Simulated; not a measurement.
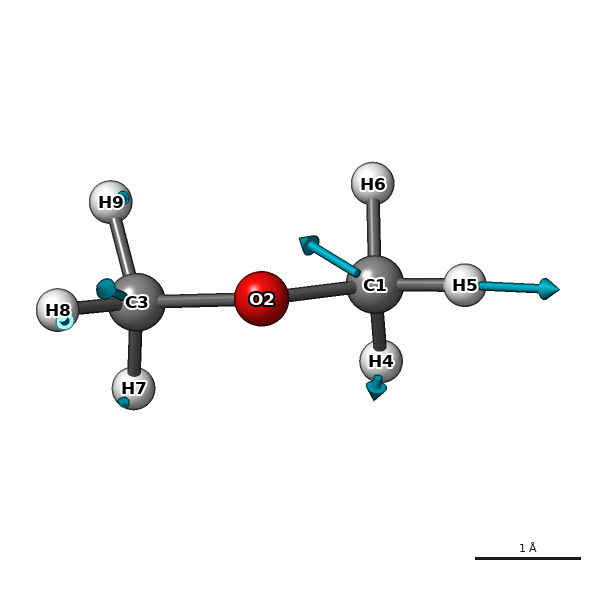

Arrows show the forces on the atoms, 0.2 Å of arrow for 1 eV/Å; forces under a tenth of the largest aren't drawn. Level of theory: r2SCAN-D4/def2-TZVPP.

> On which atom is the force largest, and how large is it?

On H5: 4.72 eV/Å.

> Which bond do the forces act along most?

C1–H5, now 0.987 Å: the forces push its atoms apart, so a first step downhill lengthens it.

List the force components in the frame of the picture (x right, y up, z towards the viewer), in eV/Å.

```tsv
atom	Fx	Fy	Fz
C1	−2.83	1.73	−2.64
O2	0.28	−0.16	0.31
C3	−1.30	0.56	2.26
H4	−0.21	−1.17	−0.82
H5	3.81	−0.18	2.78
H6	−0.18	−0.11	0.14
H7	−0.22	−0.32	−0.37
H8	0.31	−0.47	−1.11
H9	0.33	0.12	−0.55
```

Timing: the r2SCAN-D4/def2-TZVPP run behind this (9 atoms in its input) needed 3.5 s of wall time on 2 threads (processor not recorded). The program was a development build.
